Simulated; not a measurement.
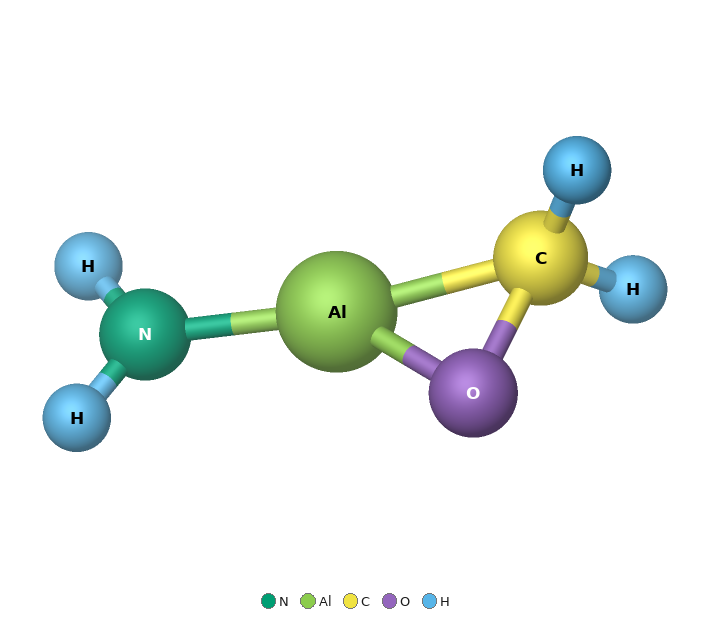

Starting geometry of the run.

Input file:

```yaml
crystal:
  periodic: [false, false, false]
  atoms:
    - {symbol: N, position_ang: [-0.973317, 1.634847, -0.392120]}
    - {symbol: Al, position_ang: [-0.098818, 0.149833, -0.082508]}
    - {symbol: C, position_ang: [0.895869, -1.311767, 0.540660]}
    - {symbol: O, position_ang: [0.318450, -1.319071, -0.837282]}
    - {symbol: H, position_ang: [-1.445650, 1.851730, -1.254725]}
    - {symbol: H, position_ang: [-1.073451, 2.389053, 0.266260]}
    - {symbol: H, position_ang: [0.483122, -2.102197, 1.168738]}
    - {symbol: H, position_ang: [1.985896, -1.349529, 0.535178]}
basis:
  gaussian: {orbitals: def2-SVP}
hamiltonian: {xc: {name: r2SCAN}}
md: {timestep: 0.5 fs, n_steps: 20, ensemble: nvt_nose_hoover, temperature: 1500, initial_velocities: maxwell_boltzmann, seed: 340}
```

Command:

```sh
dft run in.yaml --threads 2 --pin off --events-out ev --progress --plain --max-ram 4352MiB
```

Output (its end):

```
mean field -11226.47878497 eV, -412.5654857671 hartree, gradient 1.7e-5 eV, S^2 0.000000; 1 other end points of the search recorded, 0 dependent functions left out
the calculation of the forces begins
reference -11226.47879619 eV, -412.5654861795 hartree; 19, 19 occupied and 61, 61 virtual orbitals, 898 factors
md step    20: t =    10.00 fs  T =   563.4 K  F+E_penalty+E_count = -11226.47878497 eV  E_kin = 0.436977 eV  conserved = -11226.04380676 eV  (29 SCF iters)
Total energy: -11226.47879619 eV, -412.5654861795 hartree
Atom 0 at    -1.015055     1.709263    -0.364189 Å, force     0.808279    -2.504158    -1.639602 eV/Å
Atom 1 at    -0.106122     0.196062    -0.116127 Å, force     1.283880    -1.575300     0.426171 eV/Å
Atom 2 at     0.909918    -1.397777     0.540052 Å, force     0.225400     4.117212    -2.977198 eV/Å
Atom 3 at     0.377731    -1.385740    -0.814738 Å, force    -1.599478     0.839371    -0.013350 eV/Å
Atom 4 at    -1.597611     1.812278    -1.179756 Å, force    -0.259510     0.169090    -0.388225 eV/Å
Atom 5 at    -1.204806     2.417403     0.268776 Å, force    -0.318239     1.689895     1.706224 eV/Å
Atom 6 at     0.510822    -1.934600     1.284303 Å, force    -2.739544    -2.823407     2.851560 eV/Å
Atom 7 at     1.908689    -1.694493     0.503333 Å, force     2.599212     0.087297     0.034420 eV/Å
Dipole moment:    -0.392481     0.650727     0.090567 e Å
```

The calculation finished and met its thresholds.

Timing: the run behind this (8 atoms in its input) took 46 s (wall time) on 2 threads of Arm Neoverse V1. The host was shared with other jobs. The program was a development build.
